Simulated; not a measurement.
# Te on Pt(111): the work function

The potential energy of an electron, averaged over planes parallel to the surface, for a clean slab of Pt(111) and one with Te on its upper face (RPBE). Zero is each slab's Fermi level.

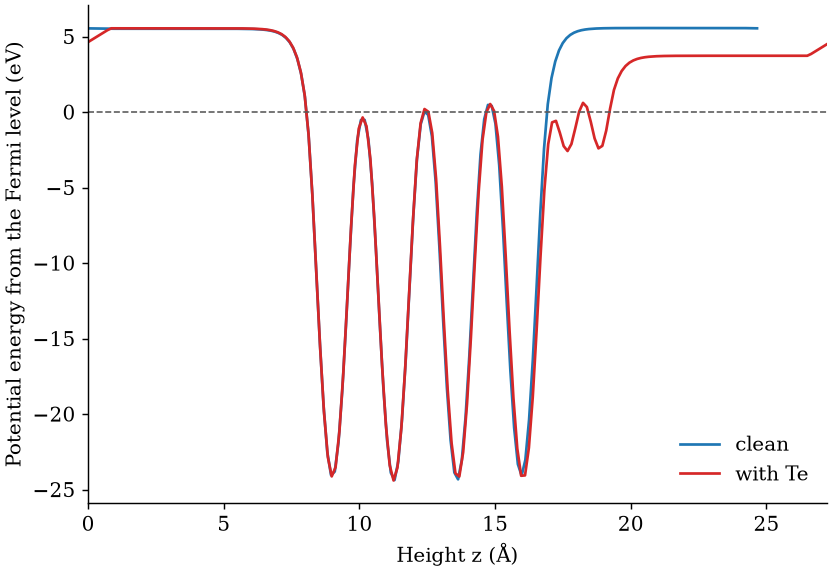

There is one Te atom to 13.3 Å² of surface. Te lowers the work function of the covered face from 5.56 to 3.73 eV; the bare lower face of the same slab stays at 5.54 eV. A drop means that the layer carries a dipole with its positive end outwards, of 0.13 e Å for each adsorbate. The slopes at the cell's edges are the counter-step of the dipole correction.

Values given without a source come from calculations.

Measured cost of the runs behind these results (RPBE, cutoff 420 eV), all on 4 threads of Arm Neoverse V1, shared host:

| run | formula | atoms | k-mesh | wall time |
| --- | --- | --- | --- | --- |
| relaxation of atoms | Pt | 4 | 12×12×1 | 19 s |
| relaxation of atoms and DOS | TePt8 | 18 | 6×6×1 | 6 min |
